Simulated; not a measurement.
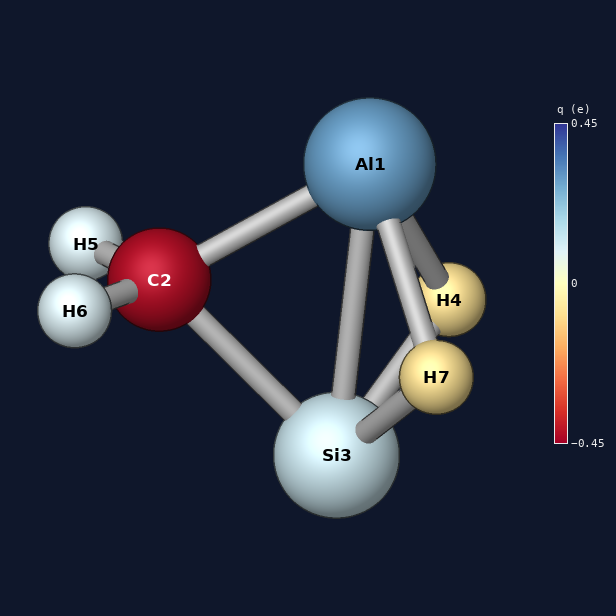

Atoms are coloured by their Mulliken charges. The species is neutral and a spin doublet. The computed structure is the end point of a PBE-D4/def2-SVP optimisation. No frequency run is at hand to confirm it as a minimum. Level of theory: UKS PBE-D4/def2-SVP.

Which atom carries the highest charge (most positive or least negative)?

Answer. Al1 (0.29 e).

And the lowest?

Answer. C2 (−0.42 e).

List the Mulliken charges.

```tsv
atom	value (e)
Al1	0.29
C2	−0.42
Si3	0.12
H4	−0.08
H5	0.09
H6	0.09
H7	−0.08
```

Mulliken values depend strongly on the basis set and can even reverse the polarity of a bond.

Run time: the run behind this (7 atoms in its input) needed 83 s on 2 threads of Intel Xeon Platinum 8259CL. The host was shared with other jobs. The program was a development build.
